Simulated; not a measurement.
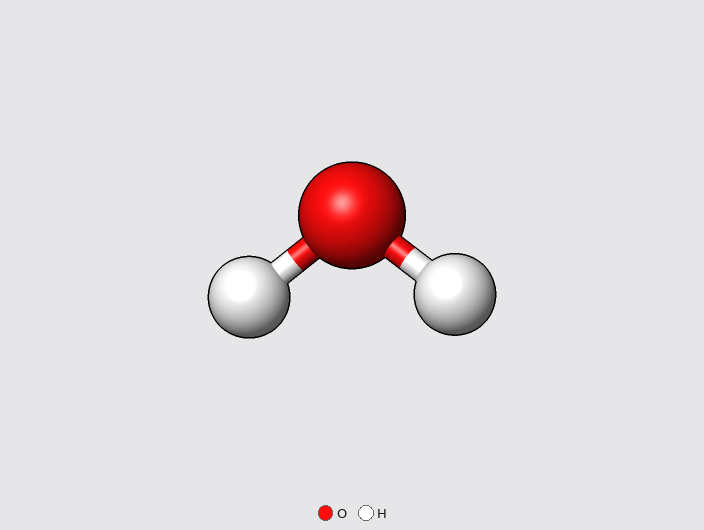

A ball-and-stick model of a molecule.

The geometry was computed by an optimisation with PBE0-D4/def2-TZVP.

Identify the structure.

The molecule is H2O. This geometry has C2v symmetry. Coordination: 1 O bent.

Run time: the PBE0-D4/def2-TZVP relaxation behind this (3 atoms in its input) took 2.3 s of wall time on 8 threads of Intel Xeon at 2.5 GHz. The host was shared, and the program was a development build.
